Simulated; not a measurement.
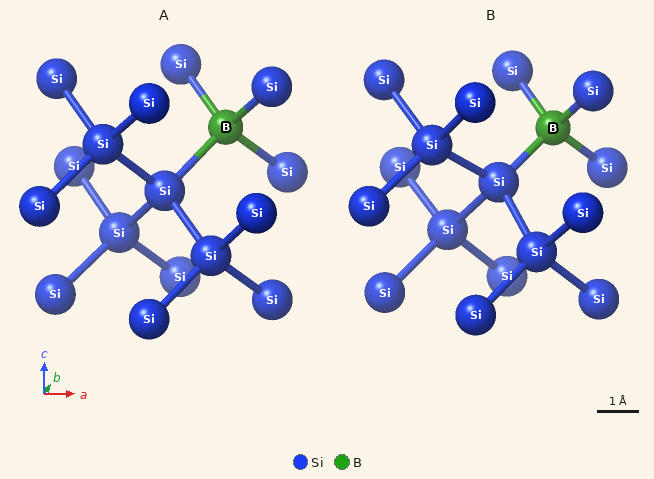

Two geometries of a defect cell of composition Si215B (cell charge −2), drawn at one scale. One is the start of a relaxation, the other its converged end. The picture is a ball-and-stick view of the atoms within 4.2 Å of the atom that moves most (axes of the cell of the calculation (origin shifted)), seen from a free direction.

Computed with an electronic-structure code, DFT, PBEsol, PAW, plane waves. Settings: plane-wave cutoff 420 eV; k-point mesh 1 × 1 × 1; mesh shifted by (0.25, 0.25, 0.25); collinear spin; atoms relaxed in a fixed cell; force threshold 0.03 eV/Å; at most 80 steps.

Q: Which of the two is the end point?

A: Structure B is the relaxed one. The atom that moves furthest is a Si atom (0.29 Å roughly along [1 1 1]). Largest moves by element: Si 0.29 Å, B 0.03 Å. The lattice vectors keep their values. Among the contacts that change: B–Si 2.370 → 2.068 Å, B–Si 2.342 → 2.065 Å, B–Si 2.291 → 2.067 Å, Si–Si 2.287 → 2.353 Å. Bond angles that change, for instance: Si–Si–Si 108.1° → 116.2°, Si–Si–Si 110.7° → 103.2°, Si–Si–Si 109.0° → 116.2°. Over 3 accepted moves (4 points after the start) the energy falls by 3.307 eV per cell of the calculation. Largest force component: 1.5 eV/Å at the start, 0.016 eV/Å at the end. 1 step only repeated the SCF at the same geometry. The program noted that the starting moments weren't kept. The run took 47 s on 1 × NVIDIA GB300 Max-Q with 32 threads of Arm Neoverse-V2, peak memory 3.3 GiB.

Limits of the set-up: the cell is charged, on a uniform background, and energies carry no finite-size correction.
